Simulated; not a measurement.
# One shape, several levels: CaF (SMILES [F][Ca])

Wanted: a comparison of 5 runs (U-r2SCAN0/STO-3G, UB3LYP/STO-3G, UCAM-B3LYP/STO-3G, UMP2/STO-3G, UCCSD(T)/STO-3G) of CaF. 

The calculation is run with an electronic-structure code.

39 further runs of the same task are left out: 2 that didn't finish, 37 set aside as unsound or not needed.

## Step 1: The system as given

CaF: 2 atoms, total charge 0, spin state doublet. SMILES: `[F][Ca]`. The Ca2–F1 distance was set to 4.632 Å, away from the relaxed value.

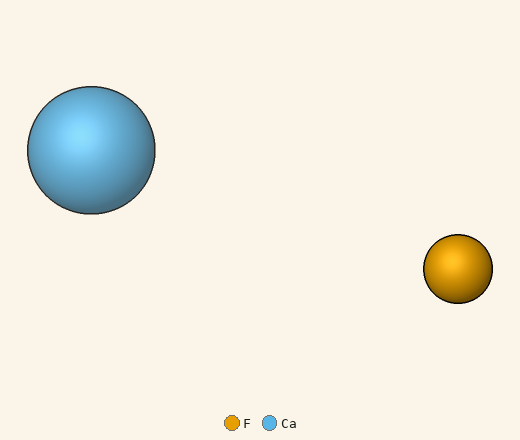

The structure, seen from a chosen angle (fluorine amber, calcium blue).

## Step 2: A single-point energy at U-r2SCAN0/STO-3G (run 1)

Input file job.yaml:

```yaml
crystal:
  periodic: [false, false, false]
  atoms:
    - symbol: F
      position_ang: [0.000000, 0.000000, -2.779450]
    - symbol: Ca
      position_ang: [0.000000, 0.000000, 1.852950]
basis:
  gaussian:
    orbitals: STO-3G
total_charge: 0
magnetization:
  spin_polarized: true
  initial_magnetization: 1
hamiltonian:
  xc: {name: r2SCAN0}
accuracy: high
```

On the command line:

```console
$ dft run job.yaml --threads 1 --pin off --max-ram 2610MiB --events-out events.jsonl --progress --plain --runs-dir runs
```

Log:

```text
Warning: RAYON_NUM_THREADS=1 ignored (pool sized by the plan → 1); use --threads N
Functional definition: r2SCAN0
  name "r2SCAN0"
  parameter a = 0.25
  parameter k0 = 0.174
  parameter k1 = 0.065
  parameter a1 = 4.9479
  exchange = (1 - a)*r2scan_x(k0 = k0, k1 = k1, a1 = a1) + a*exact_x
  correlation = r2scan_c
328 factors; integrals over basis functions are off by at most 1.8e-7 eV
mean field evaluation 1: about -20914.0825 eV, gradient 4.1e0 eV
mean field evaluation 2: about -20587.7516 eV, gradient 1.3e1 eV
mean field evaluation 4: about -20924.6540 eV, gradient 2.4e0 eV
mean field evaluation 8: about -20924.6529 eV, gradient 2.3e0 eV
mean field evaluation 16: about -20924.7818 eV, gradient 1.6e-5 eV
mean field evaluation 32: about -20924.7805 eV, gradient 1.9e-5 eV
mean field evaluation 64: about -20924.7818 eV, gradient 8.0e-8 eV
mean field -20924.78175284 eV, -768.9715460903 hartree, gradient 8.0e-8 eV, S^2 0.750011; 5 other end points of the search recorded, 0 dependent functions left out
reference -20924.78175410 eV, -768.9715461368 hartree; 15, 14 occupied and 3, 4 virtual orbitals, 328 factors
Total energy: -20924.78175410 eV, -768.9715461368 hartree
```

It took 26 s on 1 thread of Arm Neoverse V1, shared host; peak memory 0.23 GiB.

## Step 3: The energy at UB3LYP/STO-3G (run 2)

Input file input.yaml:

```yaml
crystal:
  periodic: [false, false, false]
  atoms:
    - {symbol: F, position_ang: [0.000000, 0.000000, -2.779450]}
    - {symbol: Ca, position_ang: [0.000000, 0.000000, 1.852950]}
basis:
  gaussian:
    orbitals: STO-3G
magnetization:
  spin_polarized: true
  initial_magnetization: 1
hamiltonian:
  xc: {name: B3LYP}
accuracy: high
```

On the command line:

```console
$ dft run input.yaml --threads 1 --pin off --max-ram 2610MiB --events-out events.jsonl --progress --plain --runs-dir runs
```

Log:

```text
Warning: RAYON_NUM_THREADS=1 ignored (pool sized by the plan → 1); use --threads N
Functional definition: B3LYP
  name "B3LYP"
  parameter a0 = 0.2
  parameter ax = 0.72
  parameter ac = 0.81
  exchange = (1 - a0 - ax)*slater_x + ax*b88_x + a0*exact_x
  correlation = (1 - ac)*vwn_rpa_c + ac*lyp_c
328 factors; integrals over basis functions are off by at most 1.8e-7 eV
mean field evaluation 1: about -20914.2820 eV, gradient 4.9e0 eV
mean field evaluation 2: about -20588.2689 eV, gradient 1.4e1 eV
mean field evaluation 4: about -20925.1707 eV, gradient 2.9e0 eV
mean field evaluation 8: about -20925.1782 eV, gradient 2.8e0 eV
mean field evaluation 16: about -20925.3994 eV, gradient 4.1e-9 eV
mean field evaluation 32: about -20925.3979 eV, gradient 1.8e-5 eV
mean field -20925.39940856 eV, -768.9942445195 hartree, gradient 1.7e-8 eV, S^2 0.750017; 3 other end points of the search recorded, 0 dependent functions left out
reference -20925.39943495 eV, -768.9942454893 hartree; 15, 14 occupied and 3, 4 virtual orbitals, 328 factors
Total energy: -20925.39943495 eV, -768.9942454893 hartree
```

Wall time 8.1 s (1 thread of Arm Neoverse V1, shared host); peak memory 0.13 GiB.

## Step 4: The energy at UCAM-B3LYP/STO-3G (run 3)

Input file run.yaml:

```yaml
crystal:
  periodic: [false, false, false]
  atoms:
    - {symbol: F, position_ang: [0.000000, 0.000000, -2.779450]}
    - {symbol: Ca, position_ang: [0.000000, 0.000000, 1.852950]}
basis:
  gaussian: {orbitals: STO-3G}
accuracy: high
magnetization: {spin_polarized: true, initial_magnetization: 1}
hamiltonian: {xc: {name: CAM-B3LYP}}
```

On the command line:

```console
$ dft run run.yaml --threads 1 --pin off --max-ram 2610MiB --events-out events.jsonl --progress --plain --runs-dir runs
```

Log (excerpt; [...] marks lines left out):

```text
Warning: RAYON_NUM_THREADS=1 ignored (pool sized by the plan → 1); use --threads N
Functional definition: CAM-B3LYP
  name "CAM-B3LYP"
[...]
328 factors; integrals over basis functions are off by at most 1.8e-7 eV
127 factors; integrals over basis functions are off by at most 1.3e-9 eV
[...]
mean field -20924.73156689 eV, -768.9697017906 hartree, gradient 6.4e-8 eV, S^2 0.750008; 3 other end points of the search recorded, 0 dependent functions left out
reference -20924.73157972 eV, -768.9697022621 hartree; 15, 14 occupied and 3, 4 virtual orbitals, 328 factors
Total energy: -20924.73157972 eV, -768.9697022621 hartree
```

Run time: 12 s. Hardware: 1 thread of Arm Neoverse V1, shared host; peak memory 0.13 GiB.

Run 4 isn't shown in full; the table further down has it.

## Step 5: A single-point energy at UCCSD(T)/STO-3G (run 5)

Input file job.yaml:

```yaml
basis:
  gaussian: {orbitals: STO-3G}
crystal:
  periodic: [false, false, false]
  atoms:
    - {symbol: F, position_ang: [0.000000, 0.000000, -2.779450]}
    - {symbol: Ca, position_ang: [0.000000, 0.000000, 1.852950]}
accuracy: high
scf: {omitted_lower_state_checks: [cluster_reference, increment]}
magnetization: {spin_polarized: true, initial_magnetization: 1}
correlation: {method: ccsd_t, frozen_orbitals: {Ca: 5, F: 1}}
```

On the command line:

```console
$ dft run job.yaml --threads 1 --pin off --max-ram 2610MiB --events-out events.jsonl --progress --plain --runs-dir runs
```

Log (excerpt; [...] marks lines left out):

```text
Warning: RAYON_NUM_THREADS=1 ignored (pool sized by the plan → 1); use --threads N
Functional definition: HF
  name "HF"
[...]
328 factors; integrals over basis functions are off by at most 1.8e-7 eV
[...]
mean field -20897.67625754 eV, -767.9754375107 hartree, gradient 3.3e-8 eV, S^2 0.750003; 14 other end points of the search recorded, 0 dependent functions left out
6 core orbitals not correlated: weight in the atoms' cores, before any rotation towards them, 1.000 or more for the frozen orbitals, at most 0.000 for the correlated occupied ones
reference -20897.67625754 eV, -767.9754375107 hartree; 9, 8 occupied and 3, 4 virtual orbitals, 328 factors
second order -0.54100747 eV of doubles, -0.00000000 eV of singles
cycle   1  -0.74351499 eV  change   -2.0e-1 eV  update   6.9e-2
[...]
cycle  26  -0.89079378 eV  change    2.1e-9 eV  update   1.6e-9
perturbative correction -0.00484810 eV, -0.0001781645 hartree
Total energy: -20898.57189941 eV, -768.0083517426 hartree
Checks for a lower state left out: cluster_reference, increment
```

Wall time 0.89 s (1 thread of Arm Neoverse V1, shared host).

## Step 6: All runs side by side

```
run              level  frozen core orbitals  energy (Eh)   ⟨S²⟩  wall time
  1   U-r2SCAN0/STO-3G                     –  -768.971546  0.750       26 s
  2      UB3LYP/STO-3G                     –  -768.994245  0.750      8.1 s
  3  UCAM-B3LYP/STO-3G                     –  -768.969702  0.750       12 s
  4        UMP2/STO-3G                     6  -767.995319  0.750     0.66 s
  5    UCCSD(T)/STO-3G                     6  -768.008352  0.750     0.89 s
```

## Step 7: Outcome

```
                                          quantity          value
                               run 5: total energy  -768.00835 Eh
run 5: correlation energy (6 core orbitals frozen)      -32.9 mEh
                             run 5: (T) correction      -0.18 mEh
          run 5: ⟨S²⟩ of the reference determinant          0.750
                              run 5: T1 diagnostic          0.001
```

What this shows: Totals of different functionals can't be ranked against each other. In runs 1, 2, 3, 4, 5 the basis is minimal, so the values are rough. All runs together took 48 s, the longest 26 s.
